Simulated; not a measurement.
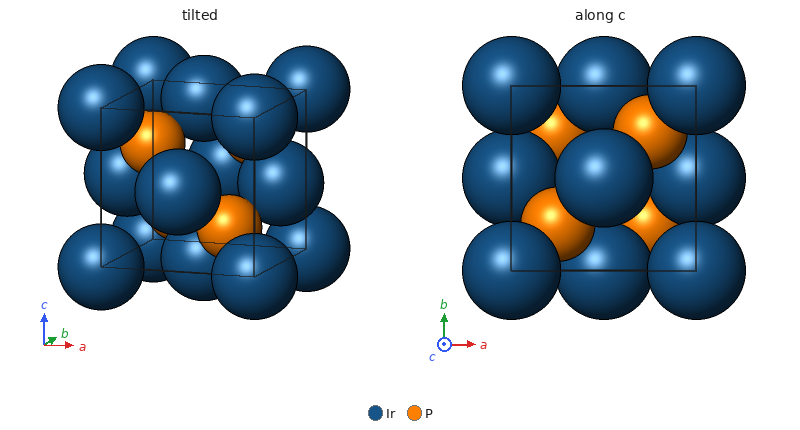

An orthographic space-filling view of the structure, slightly off an axis and along the c axis. One conventional unit cell is framed, with atoms on its boundary repeated.

PIr, zinc blende (sphalerite type), space group F-43m (No. 216), a = 5.252 Å, b = 5.252 Å, c = 5.252 Å, α = 90.00°, β = 90.00°, γ = 90.00°. The starting point was a structure type filled with these elements by a generator (whether the compound takes this form wasn't checked). Earlier steps of the study, as a rule a relaxation of our own, may have changed the cell and positions, so they can lie some per cent off the listed ones. The program was used for an electronic-structure calculation on it.

This one geometry was computed with an electronic-structure code (DFT, plane waves, PAW) at five levels of theory: r2SCAN, PBE, PBE with spin-orbit coupling, PBEsol and LDA.

### Which level gives the highest pressure at this volume, and what does that say about its equilibrium volume?

Highest: PBE (-0.1 GPa) and PBE with spin-orbit coupling (0.3 GPa), which points to the largest equilibrium volume. Lowest, with the smallest volume: LDA (-8.2 GPa). Levels within 0.5 GPa of each other can't be told apart.

### How does the band gap change with the level of theory?

All levels give a metal.

### Collect the results in a table.

| level | cutoff (eV) | k-mesh of the run's cell | gap (eV) | pressure (GPa) |
| --- | --- | --- | --- | --- |
| r2SCAN | 500 | 12×12×12 | metal | -3.6 |
| PBE | 420 | 12×12×12 | metal | -0.1 |
| PBE with spin-orbit coupling | 420 | 12×12×12 | metal | 0.3 |
| PBEsol | 420 | 12×12×12 | metal | -5.3 |
| LDA | 420 | 12×12×12 | metal | -8.2 |

Gaps are taken on the k-mesh, the band path or extra points of each run.

Wall time of the runs with 2 atoms in the input: PBE single point, 1.6 s; LDA single point, 2.1 s; PBEsol single point, 2.1 s; r2SCAN single point, 4.5 s; PBE single point with spin-orbit coupling, 11 s. They ran on 2 threads of Arm Neoverse V2. Launch command: `dft run input.yaml --threads 2 --pin off --max-ram 2662MiB --backend cpu --events-out ev --progress --plain --runs-dir out`. The times give a sense of scale, and aren't a controlled comparison. The hosts were shared with other jobs. The program was a development build.
